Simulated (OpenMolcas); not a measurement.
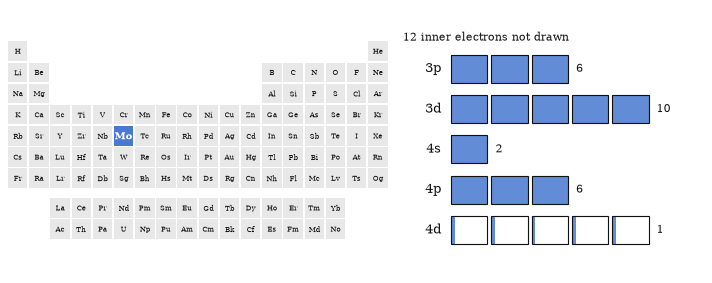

Left, the place of molybdenum in the periodic table; right, the outer shells of the leading configuration of the lowest level: a box for each of the 2l + 1 orbitals, shaded by the share of the shell that is filled, with the electron count at the right.

## Multiconfigurational calculation for Mo⁵⁺ complex

System: Mo⁵⁺ with 6 ligands (OH; octahedron, 2.07 Å), neutralised by 6 outer point charges of +0.17 e, whose field is part of the energies.
Method: state-averaged SS-CASPT2, IPEA shift 0.25, imaginary shift 0.1 hartree, active space 1 electron in the shell 4d, basis ANO-RCC-VDZP on the metal and ANO-RCC-VDZP on the ligands, DKH2 scalar Hamiltonian, spin-orbit coupling by RASSI with atomic mean-field integrals (OpenMolcas).

**The input**
```
&GATEWAY
Coord
13

Mo 0.0 0.0 0.0
O 2.070000 0.000000 0.000000
H 2.479940 0.879119 0.000000
O 0.000000 2.070000 0.000000
H 0.000000 2.479940 0.879119
O -2.070000 0.000000 0.000000
H -2.479940 -0.879119 0.000000
O 0.000000 -2.070000 0.000000
H 0.000000 -2.479940 -0.879119
O 0.000000 0.000000 2.070000
H 0.879119 0.000000 2.479940
O 0.000000 0.000000 -2.070000
H -0.879119 0.000000 -2.479940
Basis=Mo.ANO-RCC-VDZP,H.ANO-RCC-VDZP,O.ANO-RCC-VDZP
Group=XYZ
NoMove
AngMom=0.0 0.0 0.0
AMFI
RICD
XField
3 Angstrom 0
5.270000 0.000000 0.000000 0.166667
0.000000 5.270000 0.000000 0.166667
0.000000 0.000000 5.270000 0.166667
&SEWARD
&RASSCF
FileOrb=start.orb
Symmetry=1
Spin=2
nActEl=1 0 0
Inactive=24 24
Ras2=5 0
CIRoot=5 5 1
SDav=5
CIMx=300
Iter=150 100
PrWF=0.3
OrbListing=Nothing
MaxOrb=0
LevShft=1.0
>>> COPY $Project.JobIph JOB001
&RASSI
NrOfJobIphs=1 5
1 2 3 4 5
IphNames
JOB001
EJob
SpinOrbit
DIPRint=1.0
SOCoupling=1000.0
Subsets=2
Property=9
'ANGMOM' 1 'ANGMOM' 2 'ANGMOM' 3 'MLTPL  1' 1 'MLTPL  1' 2 'MLTPL  1' 3
'AMFI' 1 'AMFI' 2 'AMFI' 3
SOProperty=3
'ANGMOM' 1 'ANGMOM' 2 'ANGMOM' 3
>>> COPY JOB001 $Project.JobIph
&CASPT2
Multistate=5 1 2 3 4 5
NoMult
Frozen=12 12
IPEA=0.25
Imaginary=0.1
MaxIter=60
WThr=0.0 0.3 0.05
PrWF=0.5
NoMix
```

The file start.orb holds starting orbitals from an earlier step. A driver script formed the levels outside the program, from RASSI's spin-orbit matrix and the CASPT2 energies (for multi-state variants, the effective Hamiltonian), averaged over the components of each term or state. The log and the time are those of the CASPT2 step.

Run as:
```bash
OMP_NUM_THREADS=1 MOLCAS_MEM=2457 MOLCAS_PROJECT=a pymolcas a.inp > a.log  # once for each step of the input, in one work folder
```

**Log (extracts)**
```
--- CASPT2 ---
Orbital specifications:
      -----------------------

      Symmetry species                           1   2
                                                ag  au
      Frozen orbitals                           12  12
      Inactive orbitals                         12  12
      Active orbitals                            5   0
      Secondary orbitals                        49  55
      Deleted orbitals                           0   0
      Number of basis functions                 78  79
Type of calculation                        SS-CASPT2
      Fock operator                              state-specific
      IPEA shift                                 0.25
      Real shift                                 0.00
      Imaginary shift                            0.10
      The input orbitals will be transformed to quasi-canonical
Reference energy:       -4499.0063378918
      E2 (Non-variational):      -1.4778148283
      Shift correction:          -0.0021657067
      E2 (Variational):          -1.4799805350
      Total energy:           -4500.4863184268
      Residual norm:              0.0000001601
      Reference weight:           0.66614
      Contributions to the CASPT2 correlation energy
      Active & Virtual Only:         -0.0000000052
      One Inactive Excited:          -0.0378340872
      Two Inactive Excited:          -1.4399807360
Reference energy:       -4499.0063378918
      E2 (Non-variational):      -1.4778131837
      Shift correction:          -0.0021656731
      E2 (Variational):          -1.4799788568
      Total energy:           -4500.4863167486
      Residual norm:              0.0000001540
      Reference weight:           0.66615
      Contributions to the CASPT2 correlation energy
      Active & Virtual Only:         -0.0000000052
      One Inactive Excited:          -0.0378342225
      Two Inactive Excited:          -1.4399789560
::    CASPT2 Root  1     Total energy:  -4500.48631843
::    CASPT2 Root  2     Total energy:  -4500.48631675
::    CASPT2 Root  3     Total energy:  -4500.48181369
::    CASPT2 Root  4     Total energy:  -4500.33758475
::    CASPT2 Root  5     Total energy:  -4500.33759144
```

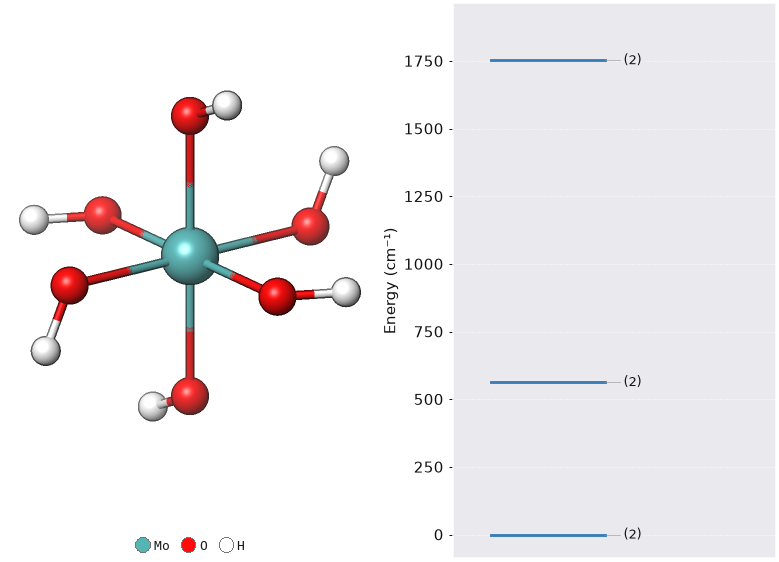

Mo⁵⁺ (4d) with 6 ligands, OH⁻, at 2.07 Å (arrangement: octahedron, Ci), neutralised by outer point charges of +0.17 e, and its levels. Labels give the representation in O, Td, D4 or D3 as the site allows (double group for half-integer spin) where it could be assigned and, in brackets, the degeneracy; spin-free states, where drawn, share the zero of the spin-orbit levels. The ground level is a Kramers doublet, 100 % from states of spin multiplicity 2. Its principal g values are all close to zero. The next level lies at 564 cm⁻¹.

**Key numbers**

```
                                 quantity                                                                 value
                                  outcome                                                             converged
      energy of the lowest spin-free term                                                   −4500.48632 hartree
    energy of the lowest spin-orbit level                                                   −4500.48842 hartree
                CASPT2 correlation energy                                                       −1.4800 hartree
largest spread among components of a term                                                              1.5 cm⁻¹
                  lowest reference weight                                                                 0.665
                                 hardware  1 thread of Arm Neoverse V1, 24 GiB of memory available, shared host
                                wall time                                                                  15 s
                              peak memory                                                              0.38 GiB
```

**Notes**

To bear in mind: orbital doublet at a regular site, Jahn-Teller distortion not allowed for; covalent bonds, ligand orbitals missing from the active space; distances are set from ionic radii, not optimised.
